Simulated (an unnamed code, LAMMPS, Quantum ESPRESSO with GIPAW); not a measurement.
# Si3B2Li10O14: 11B MQMAS, from peak positions to sites

The model is a borosilicate glass of 29 atoms, Si3B2Li10O14, relaxed by DFT; shifts by GIPAW (PBE, against BF3·OEt2), field gradients by PAW. The triple-quantum MAS spectrum is simulated at 9.4 T (128.4 MHz, spin 3/2), sheared, with both axes in ppm so that δ_F1 = δ_iso − (10/17) δ_QIS and the centre of gravity δ_F2 = δ_iso + δ_QIS.

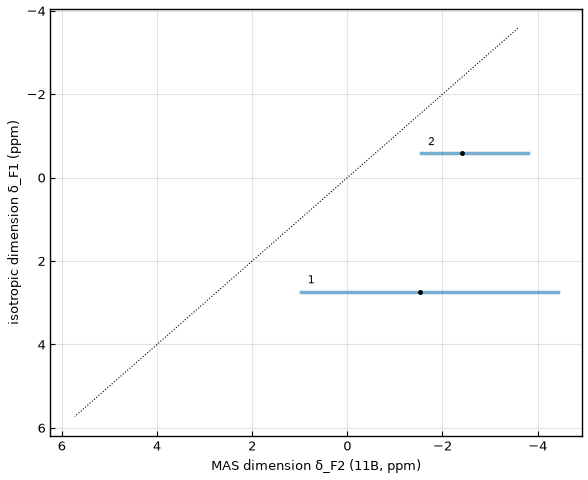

Each bar is the ridge of one atom, or of like atoms, drawn over its width; the dot is its centre of gravity, and the dotted line is δ_F1 = δ_F2.

```
ridge  atoms  δ_F1 (ppm)  δ_F2 (ppm)
    1      1        2.73       -1.53
    2      1       -0.58       -2.42
```

**Question.** Find δ_iso and P_Q for each ridge.

δ_iso = (17 δ_F1 + 10 δ_F2) / 27 and δ_QIS = (17/27)(δ_F2 − δ_F1) = −25000 (P_Q/ν0)² ppm, with P_Q = |C_Q| (1 + η²/3)^½.

```csv
ridge,δ_iso (ppm),P_Q (MHz),surroundings in the model,mean bond (Å),bridge angle (°)
1,1.2,1.33,B[4],1.507,136
2,-1.3,0.87,B[4],1.500,133
```

The last columns come from the model and can't be read from the spectrum alone. A cell this small, quenched at 50 K/ps, samples local units but gives no reliable shares of them. Strain and the lack of motion tend to raise the couplings of tetrahedral and modifier sites above measured ones. Four-coordinate boron with a non-bridging oxygen, which this model holds, is rare in real glasses and comes from the quench potential. The cell's shape was held, which leaves principal stresses that differ by up to 5.6 GPa. The response used a single k-point, (¼, ¼, ¼). In tests on three oxide cells of about 25 atoms that left errors of 1 to 3.5 ppm on Si and Al, under 1 ppm on B, Li and H and 5 to 12 ppm on O (r.m.s., against a shifted 2×2×2 mesh); other nuclei were not tested. Spans missed by up to 10 ppm on Si and Al and by tens of ppm on O, so none are given for anions. The reference line of 11B has a scatter of 0.18 ppm.

Wall times in the study that this comes from, which may hold more runs than are used here (Li10Si3B2O14, 29 atoms), on shared hosts:

| program | run | level | k-mesh | cutoff | hardware | wall time |
| --- | --- | --- | --- | --- | --- | --- |
| unnamed code | cell relaxation | PBE | 2×2×2 | 420 eV | 4 threads of Arm Neoverse V2 | 44 s |
| unnamed code | SCF and fields at the nuclei | PBE | 2×2×2 | 420 eV | 2 threads of Intel Xeon at 2.30GHz | 9.7 s |

Each time is that of one step. Some steps read the files of earlier runs, which need not all be listed here.

[Logs are printed without paths, hosts, clocks, repeated set-up lines and the standing remarks that a program may print on its own settings, such as how far it seeks lower states.]

[Hosts, paths, dates, database ids (printed as entryN), source tags and the programs' standing remarks are cut or masked in the printed files.]

[Where a shifted k mesh is named, it is that of the shielding runs; field gradients and relaxations by the unnamed code can have run on the unshifted mesh.]

[This study's Quantum ESPRESSO runs used a patched development version (8.0dev).]
